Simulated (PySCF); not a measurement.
# Run report: C4H7ClO, NMR shielding calculation

The run: NMR shielding calculation of C4H7ClO (2-chloroethyl vinyl ether). Method and program: GIAO PBE0/pcSseg-1 NMR shielding, non-relativistic, gas phase (PySCF 2.14.0).

The geometry comes from this level: GFN2-xTB. Figures and captions count atoms from 1; the log counts them from 0 in places.

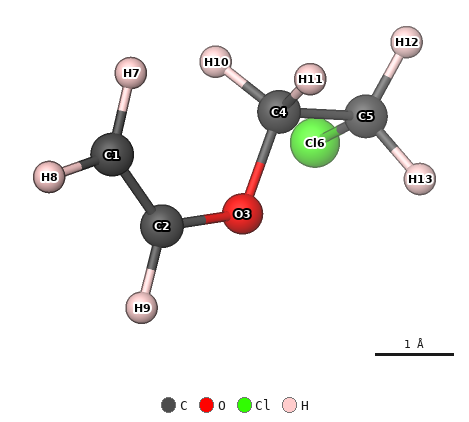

*The structure (ball-and-stick view, seen at a tilt; atoms are numbered from 1 in the order of the input).*

Bond lengths as drawn: C–C 1.32 to 1.52 Å, C–Cl 1.78 Å, C–H 1.07 to 1.10 Å and C–O 1.35 to 1.41 Å.

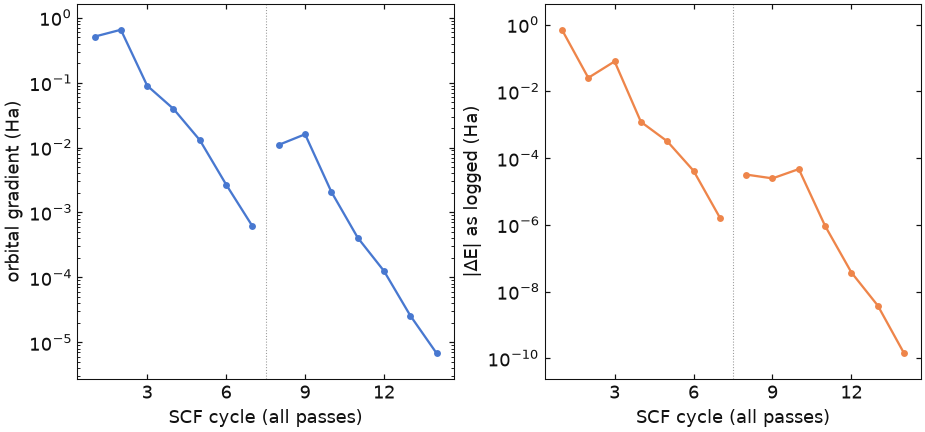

*Convergence of the self-consistent field: orbital gradient and size of the energy change against the SCF cycle. The dotted line marks the change from a coarse to the final integration grid.*

The first 7 cycles use a coarse grid, the final grid takes over at cycle 8, and the field converges after 14 cycles in all.

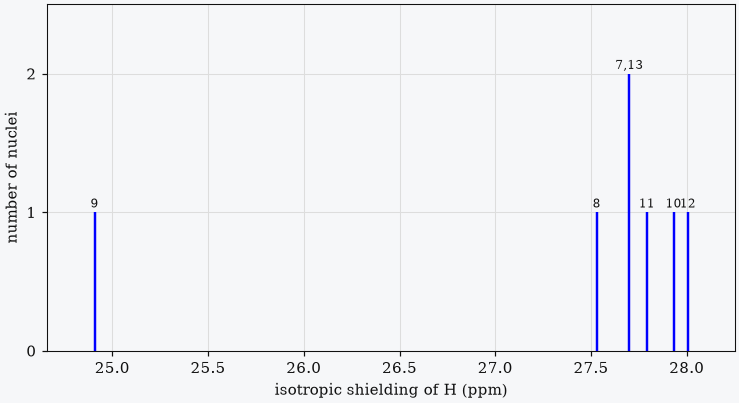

*Isotropic shieldings of the hydrogen nuclei in this fixed geometry, labelled by atom number; shielding grows to the right, so chemical shift grows to the left.*

The least shielded is H9 (24.9 ppm), the most shielded H12 (28.0 ppm).

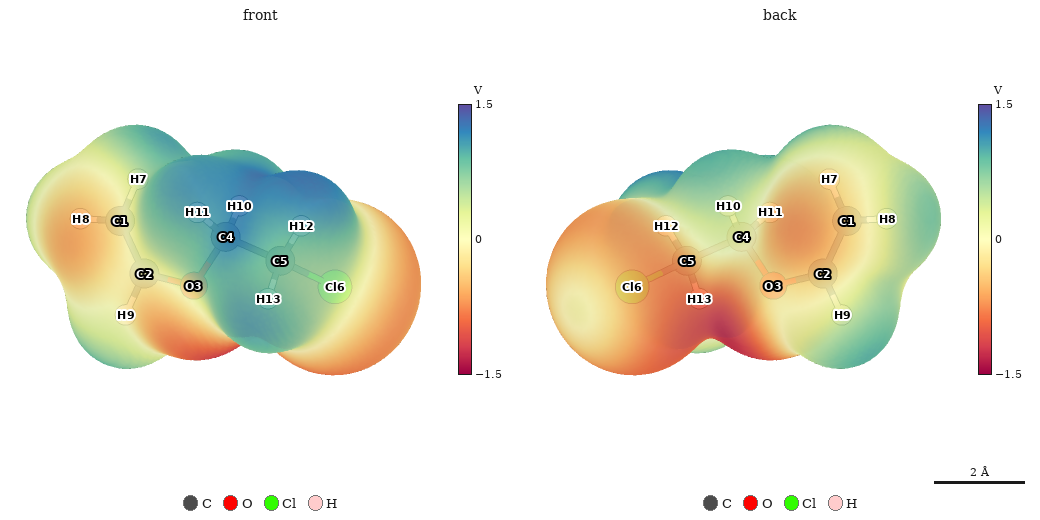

*The electrostatic potential painted on the density surface at 0.002 e/bohr³, seen at a tilt and from behind; the colour scale runs from red (negative) to blue (positive).*

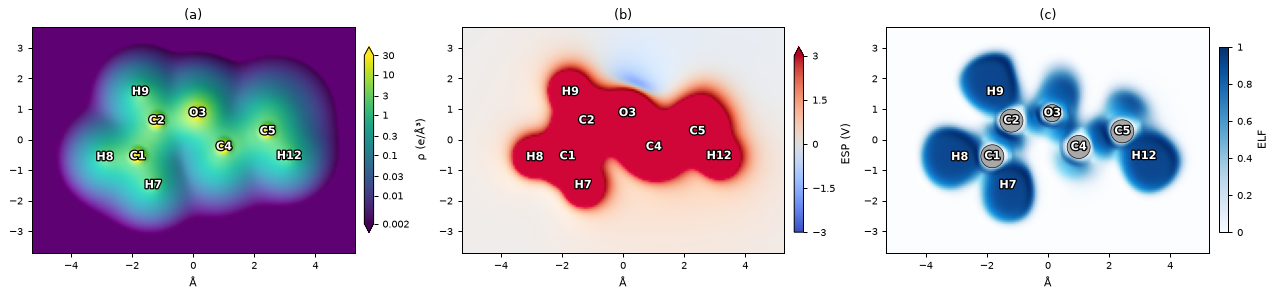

*(a) electron density; (b) molecular electrostatic potential; (c) electron localisation function on the plane of atoms C1, C2 and O3. Grey discs, where drawn, cover atomic cores.*

Atoms in the plane: C, O and H. C–O (1.35 Å): ρ at the midpoint is about 2.3 e/Å³, with its minimum of 2 e/Å³ about 0.5 Å from C; the ELF peaks at about 0.90 between the atoms, which marks a polar covalent bond. C–H (1.07 Å): ρ at the midpoint is about 2 e/Å³; the ELF climbs to about 1 towards the hydrogen, as it does in any bond to H; a covalent bond by its length. C–O (1.41 Å): ρ is about 2.1 e/Å³ halfway, with its minimum of 1.8 e/Å³ about 0.5 Å from C; the ELF peaks at about 0.90 between the atoms, which marks a shared but strongly polarised pair. C–C (1.52 Å): ρ is about 1.7 e/Å³ halfway; the ELF peaks at about 0.95 between the atoms, as expected for localised, shared-pair bonding.

These pictures come from the run below.

Input file
```
{"job": {"kind": "nmr", "xc": "PBE0", "basis": "pcSseg-1", "pop": false}, "charge": 0, "multiplicity": 1}
C      2.241736     0.292161     0.061179
C      1.457035    -0.441944    -0.710840
O      0.105096    -0.518239    -0.714918
C     -0.594474     0.253445     0.233957
C     -2.078949    -0.031219     0.081983
Cl    -2.477547    -1.655382     0.694971
H      1.875864     0.953938     0.825113
H      3.307052     0.241723    -0.059261
H      1.853925    -1.098465    -1.473099
H     -0.260668     0.006390     1.250473
H     -0.416163     1.324713     0.054862
H     -2.669095     0.682769     0.654408
H     -2.361365    -0.007943    -0.969741
```

The first line tells a small driver script what to run in PySCF; the rest is the geometry in Å.

Launch command:
```bash
OMP_NUM_THREADS=1 python <driver script> task.json out
```

The program's output
```
coarse grid: 11400 points
cycle   1  E = -691.4564963995  dE =  7.036e-01  |g| = 5.104e-01  |ddm| = 3.088e+00
cycle   2  E = -691.4309967906  dE =  2.550e-02  |g| = 6.513e-01  |ddm| = 9.105e-01
cycle   3  E = -691.5101318644  dE = -7.914e-02  |g| = 8.965e-02  |ddm| = 5.150e-01
cycle   4  E = -691.5113510384  dE = -1.219e-03  |g| = 3.933e-02  |ddm| = 8.039e-02
cycle   5  E = -691.5116703122  dE = -3.193e-04  |g| = 1.300e-02  |ddm| = 3.833e-02
cycle   6  E = -691.5117120658  dE = -4.175e-05  |g| = 2.690e-03  |ddm| = 1.239e-02
cycle   7  E = -691.5117137091  dE = -1.643e-06  |g| = 6.133e-04  |ddm| = 2.413e-03
final grid: 105392 points
cycle   8  E = -691.5579488840  dE = -3.207e-05  |g| = 1.098e-02  |ddm| = 2.587e-02
cycle   9  E = -691.5579242062  dE =  2.468e-05  |g| = 1.600e-02  |ddm| = 1.552e-02
cycle  10  E = -691.5579711148  dE = -4.691e-05  |g| = 2.073e-03  |ddm| = 1.025e-02
cycle  11  E = -691.5579720399  dE = -9.251e-07  |g| = 4.087e-04  |ddm| = 2.053e-03
cycle  12  E = -691.5579720771  dE = -3.716e-08  |g| = 1.251e-04  |ddm| = 4.182e-04
cycle  13  E = -691.5579720809  dE = -3.805e-09  |g| = 2.570e-05  |ddm| = 1.106e-04
cycle  14  E = -691.5579720810  dE = -1.406e-10  |g| = 6.754e-06  |ddm| = 2.438e-05
converged SCF energy = -691.5579720810

GIAO shielding tensors (ppm)
atom      isotropic    diamagn.    paramagn.     s11        s22        s33       span
  0 C       99.485     258.292    -158.807      7.977    115.438    175.039    167.062
  1 C       26.899     248.649    -221.750    -81.775     58.079    104.393    186.168
  2 O      196.526     397.750    -201.224     87.434    231.228    270.916    183.483
  3 C      115.429     248.016    -132.586    102.198    106.182    137.907     35.709
  4 C      136.693     245.184    -108.491    112.826    138.640    158.614     45.788
  5 Cl     856.391    1145.563    -289.172    654.381    829.461   1085.330    430.949
  6 H       27.687      33.069      -5.382     25.095     25.514     32.454      7.359
  7 H       27.529      28.988      -1.458     26.038     26.155     30.396      4.358
  8 H       24.907      29.292      -4.385     21.445     25.810     27.467      6.021
  9 H       27.931      31.652      -3.721     23.594     29.257     30.943      7.349
 10 H       27.792      32.018      -4.226     23.542     27.957     31.876      8.334
 11 H       28.006      28.015      -0.009     21.897     27.405     34.715     12.817
 12 H       27.713      28.384      -0.671     22.690     26.710     33.740     11.050
```

Key numbers

| quantity | value |
| --- | --- |
| outcome | converged |
| total energy | −691.557972 hartree |
| HOMO | −6.95 eV |
| LUMO | 0.83 eV |
| dipole moment | 2.35 D |
| isotropic shielding, C | 26.9 to 136.7 ppm |
| isotropic shielding, O | 196.5 ppm |
| isotropic shielding, Cl | 856.4 ppm |
| isotropic shielding, H | 24.9 to 28.0 ppm |
| hardware | 1 CPU thread, shared host |
| wall time | 13 s |
| peak memory | 0.69 GiB |

Hardware used: one thread of Arm Neoverse V2. The machine was shared with other jobs.
